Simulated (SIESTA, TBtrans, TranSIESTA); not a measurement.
# Green-function transport: 3 layers of MgO(001) between Au(100) leads, part 2 of 5

Aim: the current through 3 layers of MgO(001) between Au(100) leads as the bias grows, with the potential solved under bias. The current runs along the third cell vector; the first and last atoms are layers of the leads.

SIESTA 5.4.2, TranSIESTA 5.4.2 and TBtrans 5.4.2; PBE, numerical atomic orbitals (DZP), PseudoDojo norm-conserving files converted to PSML; Green functions with half-infinite leads (the session's first sound run).

So far. Step 2 (One principal layer of the lead): SIESTA lists orbital radii in bohr. The longest on the lead's atoms, 6.13 bohr, is 3.24 Å, so two such orbitals overlap up to 6.49 Å; the nearest atoms of layers two apart are 10.63 Å apart. The projectors of the pseudopotentials let the Hamiltonian reach a little farther than the overlap.

## (3) The junction at zero bias, case first run

This step: PBE, numerical atomic orbitals (DZP), PseudoDojo norm-conserving files converted to PSML; open system by non-equilibrium Green functions (TranSIESTA 5.4.2).

Now the junction itself. A periodic cycle gives a start, then the density is found from Green functions with open boundaries, summed on a complex contour that starts below the deepest valence shell.

DEV.fdf

```
SystemLabel DEV
NumberOfAtoms 19
NumberOfSpecies 3
%block ChemicalSpeciesLabel
  1 79 Au
  2 8 O
  3 12 Mg
%endblock ChemicalSpeciesLabel
LatticeConstant 1.0 Ang
%block LatticeVectors
  2.948635 0.000000 0.000000
  0.000000 2.948635 0.000000
  0.000000 0.000000 34.460000
%endblock LatticeVectors
AtomicCoordinatesFormat Ang
%block AtomicCoordinatesAndAtomicSpecies
  0.000000 0.000000 1.042500 1
  1.474318 1.474318 3.127500 1
  0.000000 0.000000 5.212500 1
  1.474318 1.474318 7.297500 1
  0.000000 0.000000 9.382500 1
  1.474318 1.474318 11.467500 1
  1.474318 1.474318 14.067500 2
  0.000000 0.000000 14.067500 3
  0.000000 0.000000 16.187500 2
  1.474318 1.474318 16.187500 3
  1.474318 1.474318 18.307500 2
  0.000000 0.000000 18.307500 3
  1.474318 1.474318 20.907500 1
  0.000000 0.000000 22.992500 1
  1.474318 1.474318 25.077500 1
  0.000000 0.000000 27.162500 1
  1.474318 1.474318 29.247500 1
  0.000000 0.000000 31.332500 1
  1.474318 1.474318 33.417500 1
%endblock AtomicCoordinatesAndAtomicSpecies
XC.Functional GGA
XC.Authors PBE
PAO.BasisSize DZP
PAO.EnergyShift 0.01 Ry
PAO.SplitNorm 0.15
Mesh.Cutoff 300 Ry
ElectronicTemperature 300 K
Spin non-polarized
MaxSCFIterations 200
SCF.MustConverge true
SCF.DM.Tolerance 0.002
SCF.H.Tolerance 0.03 eV
TS.SCF.DM.Tolerance 0.0001
TS.SCF.H.Tolerance 2.205e-04 Ry
SCF.Mixer.Method Pulay
SCF.Mixer.Weight 0.05
SCF.Mixer.History 10
WriteMullikenPop 1
%block kgrid.MonkhorstPack
  10 0 0 0.0
  0 10 0 0.0
  0 0 2 0.0
%endblock kgrid.MonkhorstPack
%block TS.Elecs
  Left
  Right
%endblock TS.Elecs
%block TS.Elec.Left
  HS ELEC.TSHS
  DM-init bulk
  chemical-potential Left
  semi-inf-direction -A3
  electrode-position 1
  bulk true
  Eta 0.0001 eV
  Out-of-core false
  tbt.Out-of-core false
%endblock TS.Elec.Left
%block TS.Elec.Right
  HS ELEC.TSHS
  DM-init bulk
  chemical-potential Right
  semi-inf-direction +A3
  electrode-position end -1
  bulk true
  Eta 0.0001 eV
  Out-of-core false
  tbt.Out-of-core false
%endblock TS.Elec.Right
%block TS.ChemPots
  Left
  Right
%endblock TS.ChemPots
%block TS.ChemPot.Left
  mu V/2
  contour.eq
    begin
      C-Left
      T-Left
    end
%endblock TS.ChemPot.Left
%block TS.Contour.C-Left
  part circle
  from -130.0 eV + V/2 to -10 kT + V/2
  points 40
  method g-legendre
%endblock TS.Contour.C-Left
%block TS.Contour.T-Left
  part tail
  from prev to inf
  points 10
  method g-fermi
%endblock TS.Contour.T-Left
%block TS.ChemPot.Right
  mu -V/2
  contour.eq
    begin
      C-Right
      T-Right
    end
%endblock TS.ChemPot.Right
%block TS.Contour.C-Right
  part circle
  from -130.0 eV - V/2 to -10 kT - V/2
  points 40
  method g-legendre
%endblock TS.Contour.C-Right
%block TS.Contour.T-Right
  part tail
  from prev to inf
  points 10
  method g-fermi
%endblock TS.Contour.T-Right
TS.Elecs.Neglect.Principal true
TS.Contours.Eq.Pole 2.5 eV
%block TS.Contours.nEq
  neq
%endblock TS.Contours.nEq
%block TS.Contour.nEq.neq
  part line
  from -|V|/2 - 5 kT to |V|/2 + 5 kT
  delta 0.02 eV
  method mid-rule
%endblock TS.Contour.nEq.neq
Diag.ParallelOverK true
SaveElectrostaticPotential true
DM.UseSaveDM true
SolutionMethod transiesta
TS.Voltage 0 eV
TS.SCF.dQ.Converge false
TS.Contours.nEq.Eta 0.005 eV
```

Started as:

```sh
OMP_NUM_THREADS=1 mpirun -n 8 siesta DEV.fdf > main.scf0.out
```

Output:

```text
[set-up: chosen lines alone; mixer, timer, moment and ruler lines and repeats of a warning are left out throughout]
                           *  WELCOME TO SIESTA  *
reinit: Reading from file DEV.fdf
reinit: System Label: DEV
Semicore shell(s) with  8 electrons included in the valence for Au
Semicore shell(s) with  8 electrons included in the valence for Mg
# WARNING: This information might be incomplete!
siesta: System type = bulk
initatomlists: Number of atoms, orbitals, and projectors:     19   313   388
redata: Spin configuration                          = none
redata: Mesh Cutoff                                 =   300.0000 Ry
redata: Max. number of SCF Iter                     =      200
Total number of electrons:   295.000000
siesta: k-grid: Number of k-points = 116
Electrode: Left has very few k-points in the semi-infinite direction, at least 20 is recommended.
ts: Voltage                                         =    0.0000 Volts
ts: Electronic temperature                          =  300.000000 K
ts: Solution method                                 =    BTD
ts:           >> Electrodes <<
ts: >> Left
ts:   Semi-infinite direction for electrode         = negative wrt. E3
ts:   Chemical shift                                =    0.000000 eV
ts:   Electronic temperature                        =  300.000000 K
ts:   Bulk H, S in electrode region                 =    T
ts: >> Right
ts:   Semi-infinite direction for electrode         = positive wrt. E3
ts:   Chemical shift                                =    0.000000 eV
ts:   Electronic temperature                        =  300.000000 K
ts:   Bulk H, S in electrode region                 =    T
ts:            >> Residual contour <<
ts:    Number of poles                              =   16
ts:          >> Equilibrium contour <<
 Left principal cell is perfect!
 Right principal cell is perfect!
Attempting to read DM, EDM from TSDE file... Failed...
Attempting to read DM from file... Failed...
transiesta: Initialization run using siesta
InitMesh: MESH = 32 x 32 x 360 = 368640
InitMesh: Mesh cutoff (required, used) =   300.000   301.631 Ry
[...]
iscf     Eharris(eV)        E_KS(eV)     FreeEng(eV)     dDmax    Ef(eV) dHmax(eV)
   scf:    1   -58016.624726   -58410.796809   -58410.810471  1.774564  0.307293196.481751
   scf:    2   -50675.872790   -56214.629693   -56214.658404  4.921746  4.127709730.617325
   scf:    3   -58274.462239   -58558.690468   -58558.703584  5.064835 -0.076991 67.972852
   scf:    4   -58598.250113   -58583.209504   -58583.225294  0.184163 -0.097335 20.884130
   scf:    5   -58596.428503   -58592.831604   -58592.844308  0.150230 -0.368206 30.040258
   scf:    6   -58607.206393   -58602.989535   -58603.000030  0.267117 -1.241279 43.960569
   scf:    7   -58605.497337   -58604.657038   -58604.666752  0.066337 -1.455017 43.733100
   scf:    8   -58613.885597   -58612.030398   -58612.038012  0.205056 -2.162667  5.090290
   scf:    9   -58610.878327   -58611.812410   -58611.821761  0.091009 -2.246761 10.222102
   scf:   10   -58612.231337   -58612.239484   -58612.248517  0.059855 -2.189774  1.375613
   scf:   11   -58612.226090   -58612.244822   -58612.253742  0.012677 -2.223007  1.321869
   scf:   12   -58612.263529   -58612.256451   -58612.265273  0.009114 -2.203629  0.522662
   scf:   13   -58612.053217   -58612.195917   -58612.204451  0.021540 -2.175865  4.560982
   scf:   14   -58612.097402   -58612.233497   -58612.242764  0.025142 -2.242737  2.856667
   scf:   15   -58612.234404   -58612.259319   -58612.268429  0.016227 -2.220080  0.968215
   scf:   16   -58612.264967   -58612.263794   -58612.272931  0.006559 -2.223223  0.184969
   scf:   17   -58612.262966   -58612.263689   -58612.272861  0.002329 -2.224711  0.233102
   scf:   18   -58612.264067   -58612.264015   -58612.273159  0.001569 -2.223743  0.037788
   scf:   19   -58612.264056   -58612.264040   -58612.273183  0.000545 -2.223595  0.024215
SCF Convergence by DM+H criterion
max |DM_out - DM_in|         :     0.0005447629
max |H_out - H_in|      (eV) :     0.0242145699
SCF cycle converged after 19 iterations
[...]
*  WELCOME TO TRANSIESTA  *
[...]
transiesta: Initializing bulk DM in electrodes.
[...]
transiesta: Charge distribution, target =    295.00000
Total charge                  [Q]  :    295.00428
Device                        [D]  :    142.42042
Left                          [E1] :    75.42801
Left                 / device [C1] :     0.58102
Right                         [E2] :    75.42801
Right                / device [C2] :     0.57483
Other                         [O]  :      0.57199
Excess charge                [dQ]  :  4.27968E-03
ts-q:         D        E1        C1        E2        C2         dQ
ts-q:   142.483    75.428     0.590    75.428     0.595  0.967E-01
[...]
iscf     Eharris(eV)        E_KS(eV)     FreeEng(eV)     dDmax    Ef(eV) dHmax(eV)
ts-scf:    1   -68386.817605   -68386.363135   -68386.363135  0.017073 -2.223595  2.696077
ts-q:   142.273    75.428     0.558    75.428     0.511 -0.230E+00
ts-scf:    2   -68379.668902   -68383.795192   -68383.795192  0.064811 -2.223595  8.849283
ts-q:   142.408    75.428     0.562    75.428     0.585 -0.165E-01
ts-scf:    3   -68386.756481   -68385.572007   -68385.572007  0.056302 -2.223595  2.803987
ts-q:   142.427    75.428     0.582    75.428     0.577  0.143E-01
ts-scf:    4   -68386.083298   -68385.865750   -68385.865750  0.018908 -2.223595  0.227970
ts-q:   142.423    75.428     0.580    75.428     0.574  0.518E-02
ts-scf:    5   -68385.671127   -68385.768489   -68385.768489  0.002087 -2.223595  0.154740
ts-q:   142.422    75.428     0.579    75.428     0.573  0.222E-02
ts-scf:    6   -68385.707484   -68385.738030   -68385.738030  0.001049 -2.223595  0.077901
ts-q:   142.424    75.428     0.578    75.428     0.573  0.345E-02
ts-scf:    7   -68385.719886   -68385.729013   -68385.729013  0.001083 -2.223595  0.047589
ts-q:   142.420    75.428     0.577    75.428     0.570 -0.426E-02
ts-scf:    8   -68385.562055   -68385.646216   -68385.646216  0.002206 -2.223595  0.308128
ts-q:   142.421    75.428     0.577    75.428     0.571 -0.297E-02
ts-scf:    9   -68385.669567   -68385.657860   -68385.657860  0.000392 -2.223595  0.248205
ts-q:   142.425    75.428     0.578    75.428     0.573  0.347E-02
ts-scf:   10   -68385.735845   -68385.697199   -68385.697199  0.002450 -2.223595  0.091392
ts-q:   142.428    75.428     0.579    75.428     0.576  0.114E-01
ts-scf:   11   -68385.850042   -68385.774096   -68385.774096  0.002215 -2.223595  0.366082
ts-q:   142.424    75.428     0.578    75.428     0.572  0.234E-02
ts-scf:   12   -68385.609557   -68385.692306   -68385.692306  0.002795 -2.223595  0.013397
ts-q:   142.423    75.428     0.578    75.428     0.572  0.753E-03
ts-scf:   13   -68385.670544   -68385.681470   -68385.681470  0.000508 -2.223595  0.064653
ts-q:   142.424    75.428     0.578    75.428     0.572  0.208E-02
ts-scf:   14   -68385.702612   -68385.692040   -68385.692040  0.000393 -2.223595  0.000489
ts-q:   142.424    75.428     0.578    75.428     0.572  0.209E-02
ts-scf:   15   -68385.692415   -68385.692228   -68385.692228  0.000003 -2.223595  0.000527
SCF Convergence by DM+H criterion
max |DM_out - DM_in|         :     0.0000033451
max |H_out - H_in|      (eV) :     0.0005268068
     Q(TS) - Q(dev)          :     0.0020859146
SCF cycle converged after 15 iterations
[...]
siesta: E_KS(eV) =           -58612.2591
[...]
Max    0.701786    constrained
[...]
Max    0.701786    constrained
[...]
transiesta: Charge distribution, target =    295.00000
Total charge                  [Q]  :    295.00209
Device                        [D]  :    142.42390
Left                          [E1] :    75.42801
Left                 / device [C1] :     0.57781
Right                         [E2] :    75.42801
Right                / device [C2] :     0.57237
Other                         [O]  :      0.57199
Excess charge                [dQ]  :  2.08591E-03
[...]
siesta: Final energy (eV):
siesta:  Band Struct. =   -9804.981266
siesta:       Kinetic =   18702.937200
siesta:       Hartree =   17239.701213
siesta:         Edftu =       0.000000
siesta:       Eso     =       0.000000
siesta:    Ext. field =       0.000000
siesta:         Exch. =   -9610.737733
siesta:         Corr. =    -592.889407
siesta:     Bulk bias =       0.000000
siesta:   Exch.-corr. =  -10203.627140
siesta:  Ion-electron =  -55148.695393
siesta:       Ion-ion =  -29202.574985
siesta:       Ekinion =       0.000000
siesta: D3 dispersion =       0.000000
siesta:         Total =  -58612.259105
ts:         E-dN  =       0.000000
ts:     Band Stru =   -4693.350822
ts:       Kinetic =    9468.980949
ts:      Ion-elec =  -55688.172265
ts:         Total =  -68385.692228
siesta:         Fermi =      -2.223595
siesta: Atomic forces (eV/Ang):
siesta:      1    0.000002    0.000002   -0.002055
siesta:      2   -0.000001   -0.000001    0.000276
siesta:      3    0.000002    0.000002    0.034145
siesta:      4   -0.000001   -0.000001   -0.103456
siesta:      5    0.000001    0.000001    0.180627
siesta:      6    0.000000   -0.000001   -0.347183
siesta:      7   -0.000004   -0.000002    0.428352
siesta:      8    0.000004    0.000003   -0.701786
siesta:      9    0.000004    0.000008   -0.001663
siesta:     10   -0.000007   -0.000010   -0.068654
siesta:     11   -0.000004   -0.000002   -0.416978
siesta:     12    0.000004    0.000003    0.636574
siesta:     13   -0.000000   -0.000002    0.357188
siesta:     14    0.000001    0.000001   -0.124451
siesta:     15   -0.000001   -0.000001    0.034562
siesta:     16    0.000002    0.000002   -0.002671
siesta:     17   -0.000001   -0.000001   -0.023685
siesta:     18    0.000002    0.000002   -0.000250
siesta:     19   -0.000001   -0.000001    0.002071
siesta: ----------------------------------------
siesta:    Tot    0.000002    0.000002   -0.119037
[...]
WARNING: BASIS_ENTHALPY and BASIS_HARRIS_ENTHALPY files are deprecated. They will be removed in future releases.
[...]
Mulliken Atomic Populations:
Atom #   charge [q] valence [e]  Species
     1    -0.000000   19.000000  Au
     2     0.000000   19.000000  Au
     3    -0.000040   19.000040  Au
     4    -0.002869   19.002869  Au
     5     0.009925   18.990075  Au
     6     0.029002   18.970998  Au
     7    -0.834464    6.834464  O
     8     0.827228    9.172772  Mg
     9    -0.965855    6.965855  O
    10     0.906349    9.093651  Mg
    11    -0.834400    6.834400  O
    12     0.827054    9.172946  Mg
    13     0.028917   18.971083  Au
    14     0.008945   18.991055  Au
    15    -0.001689   19.001689  Au
    16    -0.000241   19.000241  Au
    17     0.000053   18.999947  Au
    18    -0.000000   19.000000  Au
    19     0.000000   19.000000  Au
--------------------
 Total    -0.002086
[...]
Job completed
Job completed
```

It took 5.4 min on 8 MPI ranks of Arm Neoverse N1, shared host; peak memory 1.6 GiB.

Numbers from this step:

| Property | Result |
| --- | --- |
| orbitals | 313 |
| excess charge of the open region | 0.00209 e |

The potential energy less E_F, planar mean oscillates, so the rows of the table below give means over windows of 2.11 Å about each position, cut where the curve ends. Its first 14 maxima inside the range that stand out by 2 % of the span (Å: eV): 2.1: -0.975, 4.2: -1.000, 6.2: -0.967, 8.4: -1.12, 10.4: -0.804, 12.8: 1.44, 15.1: -0.542, 17.2: -0.545, 19.6: 1.44, 21.9: -0.821, 24.0: -0.920, 26.1: -0.939, 28.2: -0.979, 30.2: -1.01. Its first 14 minima: 1.1: -25.6, 3.1: -25.4, 5.2: -25.5, 7.3: -25.6, 9.4: -25.6, 11.5: -25.5, 14.0: -18.0, 16.2: -18.8, 18.3: -18.7, 21.0: -25.3, 23.0: -25.6, 25.1: -25.6, 27.1: -25.3, 29.3: -25.5.

Electrostatic, planar mean. Table of potential energy less E_F, planar mean by z; means over each step:

```csv
z (Å),"potential energy less E_F, planar mean (eV)"
1.05,-11.8
3.17,-11.8
5.28,-11.8
7.39,-11.8
9.50,-11.8
11.61,-11.4
13.72,-6.86
15.83,-7.51
17.94,-7.47
20.05,-7.69
22.16,-11.9
24.27,-12.1
26.38,-12.0
28.49,-12.0
30.60,-12.1
32.71,-12.0
```

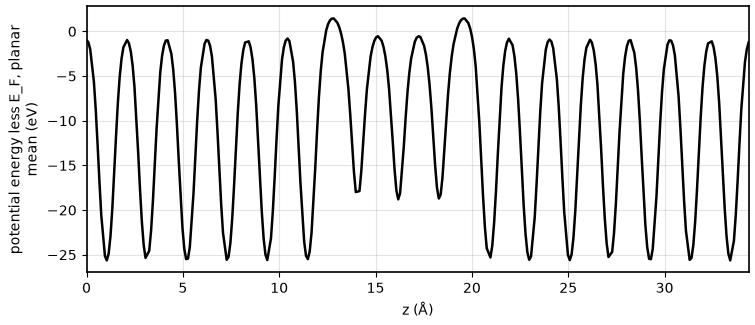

Potential energy less E_F, planar mean against z.

The open region is not held to a fixed charge; it ends 0.0021 electron over neutrality, which is small.

(Part 2 of 5 ends here.)

[Logs are printed without paths, hosts, clocks, repeated set-up lines and the standing remarks that a program may print on its own settings, such as how far it seeks lower states.]

[Hosts, paths, dates, database ids (printed as entryN), source tags and the programs' standing remarks are cut or masked in the printed files.]

[The hand estimate by Mott's formula is printed only where it lies within 25 % of the full integral.]
